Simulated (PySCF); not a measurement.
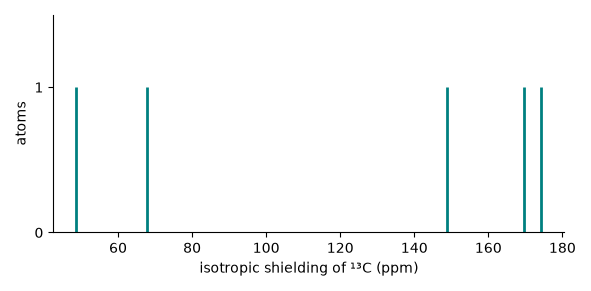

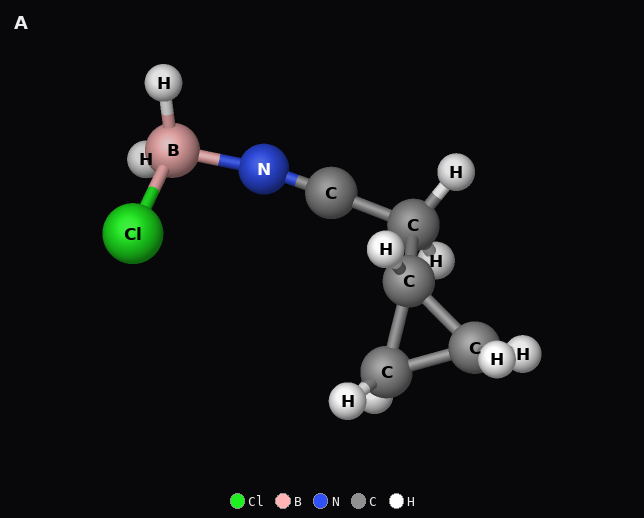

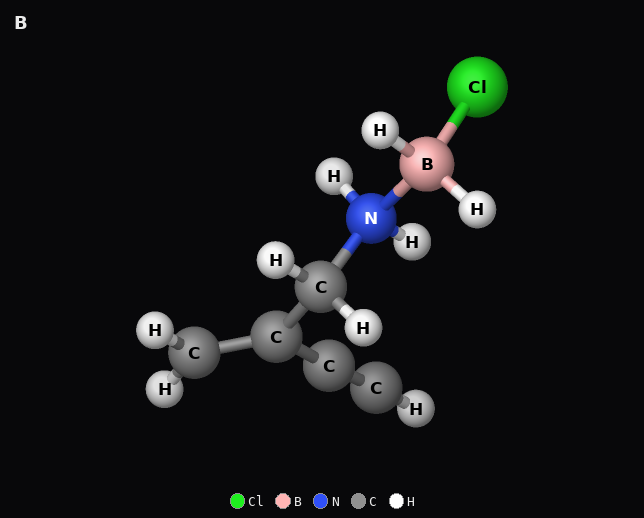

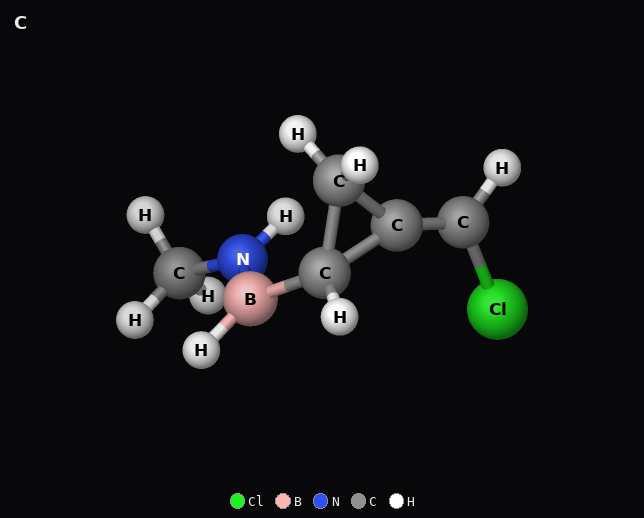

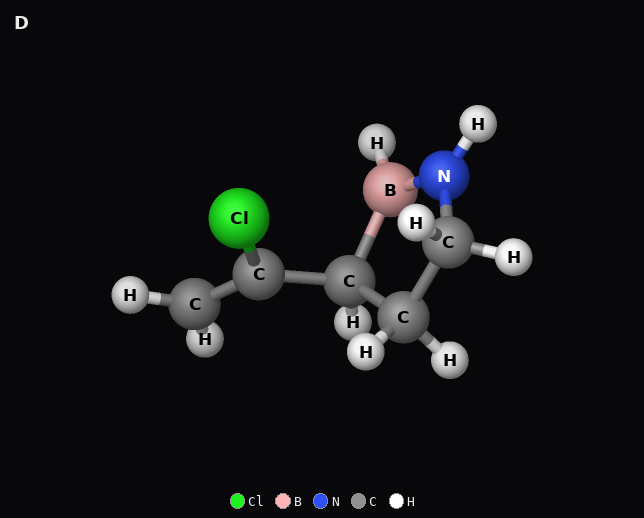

The sticks are computed shieldings of one of the molecules, for one fixed geometry (GFN2-xTB) with near-equal lines merged to their mean. Low shielding means a high chemical shift. Method: GIAO PBE0/pcSseg-1 NMR shielding, non-relativistic, gas phase (PySCF 2.14.0).

Question: Which molecule gives this pattern?

Answer: C, `CNB[C@@H]1C/C1=C/Cl`. Its 5 C atoms give lines at 48.7, 67.8, 148.9, 169.6, 174.3 ppm.

The geometry is semi-empirical. Around B such bond lengths and angles can be off by a tenth of an ångström or more and by several degrees, and values that hang on the shape move with them.

Time and hardware: 4 timed runs behind this (PBE0/pcSseg-1 NMR shielding; inputs of 17 atoms) took 27 to 35 s of wall time each, on one thread of Arm Neoverse V1. The hosts were shared with other jobs, which can slow a run.
